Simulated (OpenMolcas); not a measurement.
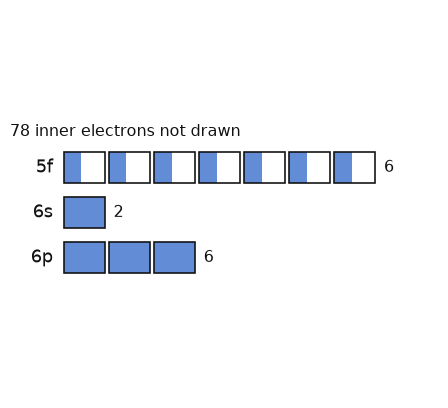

The outer shells of the leading configuration of the lowest level: a box for each of the 2l + 1 orbitals, shaded by the share of the shell that is filled, with the electron count at the right.

# Multiconfigurational calculation: Cm⁴⁺ complex (part 1 of 2)

- system: Cm⁴⁺ with 6 ligands (F; octahedron, 2.24 Å), neutralised by 6 outer point charges of +0.33 e, whose field is part of the energies.
- method: state-averaged CASSCF, active space 6 electrons in the shell 5f, basis ANO-RCC-VTZP on the metal and ANO-RCC-VDZP on the ligands, DKH2 scalar Hamiltonian, spin-orbit coupling by RASSI with atomic mean-field integrals (OpenMolcas)

### Key numbers

- outcome: converged
- energy of the lowest spin-free term: −31789.40148 hartree
- energy of the lowest spin-orbit level: −31789.46575 hartree
- largest spread among components of a term: 0.0 cm⁻¹
- hardware: 1 thread of Arm Neoverse V2, 24 GiB of memory available, shared host
- wall time: 2.7 min
- peak memory: 1 GiB

### Remarks

Without dynamic correlation the splittings between terms come out too large, often by 20 to 50 %. Caveats: high states of lower spin cut, order of 5f levels may be wrong; covalent bonds, ligand orbitals missing from the active space; distances are set from ionic radii, not optimised; spin-free states above about 40,000 cm⁻¹ are left out of the spin-orbit step.

### The input
```
&GATEWAY
Coord
7

Cm 0.0 0.0 0.0
F 2.240000 0.000000 0.000000
F 0.000000 2.240000 0.000000
F -2.240000 0.000000 0.000000
F 0.000000 -2.240000 0.000000
F 0.000000 0.000000 2.240000
F 0.000000 0.000000 -2.240000
Basis=Cm.ANO-RCC-VTZP,F.ANO-RCC-VDZP
Group=XYZ
NoMove
AngMom=0.0 0.0 0.0
AMFI
RICD
XField
3 Angstrom 0
4.640000 0.000000 0.000000 0.333333
0.000000 4.640000 0.000000 0.333333
0.000000 0.000000 4.640000 0.333333
&SEWARD
&RASSCF
FileOrb=start.orb
Symmetry=1
Spin=7
nActEl=6 0 0
Inactive=36 37
Ras2=0 7
CIRoot=7 7 1
SDav=7
CIMx=300
Iter=150 100
PrWF=0.3
OrbListing=Nothing
MaxOrb=0
LevShft=1.0
>>> COPY $Project.JobIph JOB001
&RASSCF
FileOrb=start.orb
Symmetry=1
Spin=5
nActEl=6 0 0
Inactive=36 37
Ras2=0 7
CIRoot=140 140 1
SDav=140
CIMx=300
Iter=150 100
PrWF=0.3
OrbListing=Nothing
MaxOrb=0
CIOnly
LevShft=1.0
>>> COPY $Project.JobIph JOB002
&RASSCF
FileOrb=start.orb
Symmetry=1
Spin=3
nActEl=6 0 0
Inactive=36 37
Ras2=0 7
CIRoot=162 162 1
SDav=588
CIMx=300
Iter=150 100
PrWF=0.3
OrbListing=Nothing
MaxOrb=0
CIOnly
LevShft=1.0
>>> COPY $Project.JobIph JOB003
&RASSCF
FileOrb=start.orb
Symmetry=1
Spin=1
nActEl=6 0 0
Inactive=36 37
Ras2=0 7
CIRoot=162 162 1
SDav=490
CIMx=300
Iter=150 100
PrWF=0.3
OrbListing=Nothing
MaxOrb=0
CIOnly
LevShft=1.0
>>> COPY $Project.JobIph JOB004
&RASSI
NrOfJobIphs=3 7 88 73
1 2 3 4 5 6 7
1 2 3 4 5 6 7 8 9 10 11 12 13 14 15 16 17 18 19 20 21 22 23 24 25 26 27
28 29 30 31 32 33 34 35 36 37 38 39 40 41 42 43 44 45 46 47 48 49 50 51
52 53 54 55 56 57 58 59 60 61 62 63 64 65 66 67 68 69 70 71 72 73 74 75
76 77 78 79 80 81 82 83 84 85 86 87 88
1 2 3 4 5 6 7 8 9 10 11 12 13 14 15 16 17 18 19 20 21 22 23 24 25 26 27
28 29 30 31 32 33 34 35 36 37 38 39 40 41 42 43 44 45 46 47 48 49 50 51
52 53 54 55 56 57 58 59 60 61 62 63 64 65 66 67 68 69 70 71 72 73
IphNames
JOB001
JOB002
JOB003
EJob
SpinOrbit
DIPRint=1.0
SOCoupling=1000.0
Subsets=2
Property=9
'ANGMOM' 1 'ANGMOM' 2 'ANGMOM' 3 'MLTPL  1' 1 'MLTPL  1' 2 'MLTPL  1' 3
'AMFI' 1 'AMFI' 2 'AMFI' 3
SOProperty=3
'ANGMOM' 1 'ANGMOM' 2 'ANGMOM' 3
```

The file start.orb holds starting orbitals from an earlier step. A driver script formed the levels outside the program, from RASSI's spin-orbit matrix and the active-space energies, averaged over the components of each term or state.

Command:
```bash
OMP_NUM_THREADS=1 MOLCAS_MEM=2457 MOLCAS_PROJECT=a pymolcas a.inp > a.log  # once for each step of the input, in one work folder
```

### The program's output (extracts)
```
--- SEWARD ---
Basis set label: CM.ANO-RCC...9S8P6D4F2G1H.

      Electronic valence basis set:
      ------------------
      Associated Effective Charge  96.000000 au
      Associated Actual Charge     96.000000 au
      Nuclear Model: Point charge

      Shell  nPrim  nBasis  Cartesian Spherical Contaminant
         s      26       9        X
         p      23       8        X
         d      17       6                 X
         f      13       4                 X
         g       5       2                 X
         h       3       1                 X
                  Relativistic Douglas-Kroll-Hess integrals:
                    - DKH order of Hamiltonian: 2
                    - DKH order of Properties : 0
                  Atomic mean-field integrals
--- RASSCF ---
Wave function specifications:
      -----------------------------

      Number of closed shell electrons         146
      Number of electrons in active shells       6
      Max number of holes in RAS1 space          0
      Max nr of electrons in RAS3 space          0
      Number of inactive orbitals               73
      Number of active orbitals                  7
      Number of secondary orbitals             124
      Spin quantum number                      3.0
      State symmetry                             1
Orbital specifications:
      -----------------------

      Symmetry species                           1   2
                                                ag  au
      Frozen orbitals                            0   0
      Inactive orbitals                         36  37
      Active orbitals                            0   7
      RAS1 orbitals                              0   0
      RAS2 orbitals                              0   7
      RAS3 orbitals                              0   0
      Secondary orbitals                        63  61
      Deleted orbitals                           0   0
      Number of basis functions                 99 105
      Number of CSFs                             7
      Number of root(s) required                 7
      Iter CI   SX   CI       RASSCF       Energy    max ROT     max BLB   max BLB  Level Ln srch  Step   QN
          iter iter root      energy       change     param      element    value   shift minimum  type update
 Nr of preliminary CI iterations:   1
      Total energies have been shifted. Add               -31000.00 au
        1   1   11    0  -788.26994071    0.00E+00  -5.70E-02   21  60 1  3.51E-01*  1.30   0.00    SX    NO
        2   1   12    0  -789.19271508   -9.23E-01*  5.08E-02   36  48 1  1.88E-01*  0.87   0.00    SX    NO
        3   1   12    0  -789.35476403   -1.62E-01* -2.65E-02   36  48 1  8.92E-02*  0.74   0.00    SX    NO
        4   1   12    0  -789.38517759   -3.04E-02*  1.35E-02   36  48 1  4.44E-02*  0.69   0.00    SX    NO
        5   1   11    0  -789.39258909   -7.41E-03*  1.09E-02   36  48 1  2.22E-02*  0.68   1.86    LS   YES
        6   1   11    0  -789.39462666   -2.04E-03*  2.81E-03   20  65 1 -1.24E-02*  0.67   1.07    QN   YES
        7   1   10    0  -789.39502426   -3.98E-04*  9.31E-04   22  65 2 -3.79E-03*  0.66   0.93    QN   YES
        8   1    9    0  -789.39510409   -7.98E-05* -5.36E-04   23  73 1 -7.32E-04*  0.67   1.25    QN   YES
        9   1    8    0  -789.39511293   -8.84E-06* -1.96E-04   22  41 2  2.33E-04*  0.67   1.15    QN   YES
       10   1    7    0  -789.39511378   -8.57E-07* -9.37E-05   21  64 2  1.21E-04*  0.67   1.35    QN   YES
       11   1    6    0  -789.39511394   -1.57E-07* -2.83E-05   36  48 1 -2.80E-05   0.67   1.19    QN   YES
       12   1    6    0  -789.39511396   -1.88E-08* -1.16E-05   21  60 1 -1.01E-05   0.67   1.17    QN   YES
       13   1    5    0  -789.39511396   -2.60E-09  -2.60E-06   37  65 2 -5.07E-06   0.67   1.25    QN   YES
      Convergence after 13 iterations
       14   1    5    0  -789.39511396   -2.47E-10  -2.60E-06   37  65 2 -2.31E-06   0.67   1.25    QN   YES
      Natural orbitals and occupation numbers for root  1
      sym 2:  -0.000000   1.000000   1.000000   1.000000   1.000000   1.000000   1.000000
      Natural orbitals and occupation numbers for root  2
      sym 2:   1.000000   1.000000   1.000000   0.000000   1.000000   1.000000   1.000000
      Natural orbitals and occupation numbers for root  3
      sym 2:   1.000000   1.000000   0.000000   1.000000   1.000000   1.000000   1.000000
::    RASSCF root number  1 Total energy: -31789.40148256
::    RASSCF root number  2 Total energy: -31789.40148256
::    RASSCF root number  3 Total energy: -31789.40148256
::    RASSCF root number  4 Total energy: -31789.39123604
::    RASSCF root number  5 Total energy: -31789.39123604
::    RASSCF root number  6 Total energy: -31789.39123604
::    RASSCF root number  7 Total energy: -31789.38764194
--- RASSCF ---
Wave function specifications:
      -----------------------------

      Number of closed shell electrons         146
      Number of electrons in active shells       6
      Max number of holes in RAS1 space          0
      Max nr of electrons in RAS3 space          0
      Number of inactive orbitals               73
      Number of active orbitals                  7
      Number of secondary orbitals             124
      Spin quantum number                      2.0
      State symmetry                             1
Orbital specifications:
      -----------------------

      Symmetry species                           1   2
                                                ag  au
      Frozen orbitals                            0   0
      Inactive orbitals                         36  37
      Active orbitals                            0   7
      RAS1 orbitals                              0   0
      RAS2 orbitals                              0   7
      RAS3 orbitals                              0   0
      Secondary orbitals                        63  61
      Deleted orbitals                           0   0
      Number of basis functions                 99 105
      Number of CSFs                           140
      Number of root(s) required               140
      Iter CI   SX   CI       RASSCF       Energy    max ROT     max BLB   max BLB  Level Ln srch  Step   QN
          iter iter root      energy       change     param      element    value   shift minimum  type update
 Nr of preliminary CI iterations:   1
        1   1    0    0-31789.22156708    0.00E+00   0.00E+00   39  46 2 -1.27E-02*  0.00   0.00    SX    NO
      Natural orbitals and occupation numbers for root  1
      sym 2:   0.656005   0.885089   0.948447   0.761909   1.034847   1.041635   0.672069
      Natural orbitals and occupation numbers for root  2
      sym 2:   0.672093   0.885076   1.034820   0.655959   0.948459   1.041652   0.761941
      Natural orbitals and occupation numbers for root  3
      sym 2:   0.668327   0.869999   1.044300   0.668492   1.044267   0.937804   0.766811
::    RASSCF root number  1 Total energy: -31789.30942848
::    RASSCF root number  2 Total energy: -31789.30942848
::    RASSCF root number  3 Total energy: -31789.30942848
::    RASSCF root number  4 Total energy: -31789.30602077
::    RASSCF root number  5 Total energy: -31789.30602077
::    RASSCF root number  6 Total energy: -31789.30284342
::    RASSCF root number  7 Total energy: -31789.30284342
::    RASSCF root number  8 Total energy: -31789.30284342
::    RASSCF root number  9 Total energy: -31789.30123178
::    RASSCF root number 10 Total energy: -31789.30123178
::    RASSCF root number 11 Total energy: -31789.30032809
::    RASSCF root number 12 Total energy: -31789.30032809
::    RASSCF root number 13 Total energy: -31789.30032809
::    RASSCF root number 14 Total energy: -31789.29680273
::    RASSCF root number 15 Total energy: -31789.29680273
::    RASSCF root number 16 Total energy: -31789.29680273
::    RASSCF root number 17 Total energy: -31789.29320625
::    RASSCF root number 18 Total energy: -31789.29309712
::    RASSCF root number 19 Total energy: -31789.29309712
::    RASSCF root number 20 Total energy: -31789.29309712
::    RASSCF root number 21 Total energy: -31789.29275194
::    RASSCF root number 22 Total energy: -31789.29275194
::    RASSCF root number 23 Total energy: -31789.28793179
::    RASSCF root number 24 Total energy: -31789.28793179
::    RASSCF root number 25 Total energy: -31789.28782120
::    RASSCF root number 26 Total energy: -31789.28782120
::    RASSCF root number 27 Total energy: -31789.28782120
::    RASSCF root number 28 Total energy: -31789.28746241
::    RASSCF root number 29 Total energy: -31789.28499199
::    RASSCF root number 30 Total energy: -31789.28499199
--- RASSCF ---
Wave function specifications:
      -----------------------------

      Number of closed shell electrons         146
      Number of electrons in active shells       6
      Max number of holes in RAS1 space          0
      Max nr of electrons in RAS3 space          0
      Number of inactive orbitals               73
      Number of active orbitals                  7
      Number of secondary orbitals             124
      Spin quantum number                      1.0
      State symmetry                             1
Orbital specifications:
      -----------------------

      Symmetry species                           1   2
                                                ag  au
      Frozen orbitals                            0   0
      Inactive orbitals                         36  37
      Active orbitals                            0   7
      RAS1 orbitals                              0   0
      RAS2 orbitals                              0   7
      RAS3 orbitals                              0   0
      Secondary orbitals                        63  61
      Deleted orbitals                           0   0
      Number of basis functions                 99 105
      Number of CSFs                           588
      Number of root(s) required               162
      Iter CI   SX   CI       RASSCF       Energy    max ROT     max BLB   max BLB  Level Ln srch  Step   QN
          iter iter root      energy       change     param      element    value   shift minimum  type update
 Nr of preliminary CI iterations:   1
        1   1    0    0-31789.21393953    0.00E+00   0.00E+00   39  46 2 -1.76E-02*  0.00   0.00    SX    NO
      Natural orbitals and occupation numbers for root  1
      sym 2:   0.467057   0.510179   1.446836   0.279037   1.453037   1.358227   0.485627
      Natural orbitals and occupation numbers for root  2
      sym 2:   0.281896   0.548394   1.328490   0.429004   1.482725   1.446753   0.482738
      Natural orbitals and occupation numbers for root  3
      sym 2:   0.552080   0.425680   1.484661   0.481983   1.324791   1.448496   0.282309
::    RASSCF root number  1 Total energy: -31789.23690164
::    RASSCF root number  2 Total energy: -31789.23690164
::    RASSCF root number  3 Total energy: -31789.23690164
::    RASSCF root number  4 Total energy: -31789.23555958
::    RASSCF root number  5 Total energy: -31789.23555958
::    RASSCF root number  6 Total energy: -31789.23504923
::    RASSCF root number  7 Total energy: -31789.23504923
::    RASSCF root number  8 Total energy: -31789.23504923
::    RASSCF root number  9 Total energy: -31789.23431525
::    RASSCF root number 10 Total energy: -31789.23431525
::    RASSCF root number 11 Total energy: -31789.23431525
::    RASSCF root number 12 Total energy: -31789.23425885
::    RASSCF root number 13 Total energy: -31789.23379994
::    RASSCF root number 14 Total energy: -31789.23379994
::    RASSCF root number 15 Total energy: -31789.23379994
::    RASSCF root number 16 Total energy: -31789.23336556
::    RASSCF root number 17 Total energy: -31789.23336556
::    RASSCF root number 18 Total energy: -31789.23336556
::    RASSCF root number 19 Total energy: -31789.23327896
::    RASSCF root number 20 Total energy: -31789.23327896
::    RASSCF root number 21 Total energy: -31789.23327896
::    RASSCF root number 22 Total energy: -31789.23139304
::    RASSCF root number 23 Total energy: -31789.23139304
::    RASSCF root number 24 Total energy: -31789.23119895
::    RASSCF root number 25 Total energy: -31789.23119895
::    RASSCF root number 26 Total energy: -31789.23119895
::    RASSCF root number 27 Total energy: -31789.23095270
::    RASSCF root number 28 Total energy: -31789.22939796
::    RASSCF root number 29 Total energy: -31789.22939796
::    RASSCF root number 30 Total energy: -31789.22939795
--- RASSCF ---
Wave function specifications:
      -----------------------------

      Number of closed shell electrons         146
      Number of electrons in active shells       6
      Max number of holes in RAS1 space          0
      Max nr of electrons in RAS3 space          0
      Number of inactive orbitals               73
      Number of active orbitals                  7
      Number of secondary orbitals             124
      Spin quantum number                      0.0
      State symmetry                             1
Orbital specifications:
      -----------------------

      Symmetry species                           1   2
                                                ag  au
      Frozen orbitals                            0   0
      Inactive orbitals                         36  37
      Active orbitals                            0   7
      RAS1 orbitals                              0   0
      RAS2 orbitals                              0   7
      RAS3 orbitals                              0   0
      Secondary orbitals                        63  61
      Deleted orbitals                           0   0
      Number of basis functions                 99 105
      Number of CSFs                           490
      Number of root(s) required               162
      Iter CI   SX   CI       RASSCF       Energy    max ROT     max BLB   max BLB  Level Ln srch  Step   QN
          iter iter root      energy       change     param      element    value   shift minimum  type update
 Nr of preliminary CI iterations:   1
        1   1    0    0-31789.17220376    0.00E+00   0.00E+00   39  46 2 -2.02E-02*  0.00   0.00    SX    NO
      Natural orbitals and occupation numbers for root  1
      sym 2:   0.291851   0.331221   1.597742   0.291851   1.597742   1.597742   0.291851
      Natural orbitals and occupation numbers for root  2
      sym 2:   0.568256   0.607103   1.414911   0.049153   1.416030   1.375171   0.569377
      Natural orbitals and occupation numbers for root  3
      sym 2:   0.049966   0.615697   1.367070   0.559661   1.424149   1.414911   0.568546
::    RASSCF root number  1 Total energy: -31789.20718785
::    RASSCF root number  2 Total energy: -31789.20586624
::    RASSCF root number  3 Total energy: -31789.20586624
::    RASSCF root number  4 Total energy: -31789.20586624
::    RASSCF root number  5 Total energy: -31789.20477276
::    RASSCF root number  6 Total energy: -31789.20477276
::    RASSCF root number  7 Total energy: -31789.20155072
::    RASSCF root number  8 Total energy: -31789.20155072
::    RASSCF root number  9 Total energy: -31789.20155072
::    RASSCF root number 10 Total energy: -31789.20125253
::    RASSCF root number 11 Total energy: -31789.20029029
::    RASSCF root number 12 Total energy: -31789.20029029
::    RASSCF root number 13 Total energy: -31789.20029029
::    RASSCF root number 14 Total energy: -31789.20024435
::    RASSCF root number 15 Total energy: -31789.19777744
::    RASSCF root number 16 Total energy: -31789.19777744
::    RASSCF root number 17 Total energy: -31789.19777744
::    RASSCF root number 18 Total energy: -31789.19701462
::    RASSCF root number 19 Total energy: -31789.19701462
::    RASSCF root number 20 Total energy: -31789.19701462
::    RASSCF root number 21 Total energy: -31789.19699137
::    RASSCF root number 22 Total energy: -31789.19699137
::    RASSCF root number 23 Total energy: -31789.19699137
::    RASSCF root number 24 Total energy: -31789.19672670
::    RASSCF root number 25 Total energy: -31789.19554098
::    RASSCF root number 26 Total energy: -31789.19554098
::    RASSCF root number 27 Total energy: -31789.19539804
::    RASSCF root number 28 Total energy: -31789.19532855
::    RASSCF root number 29 Total energy: -31789.19532855
::    RASSCF root number 30 Total energy: -31789.19532855
```

(Continued in part 2.)
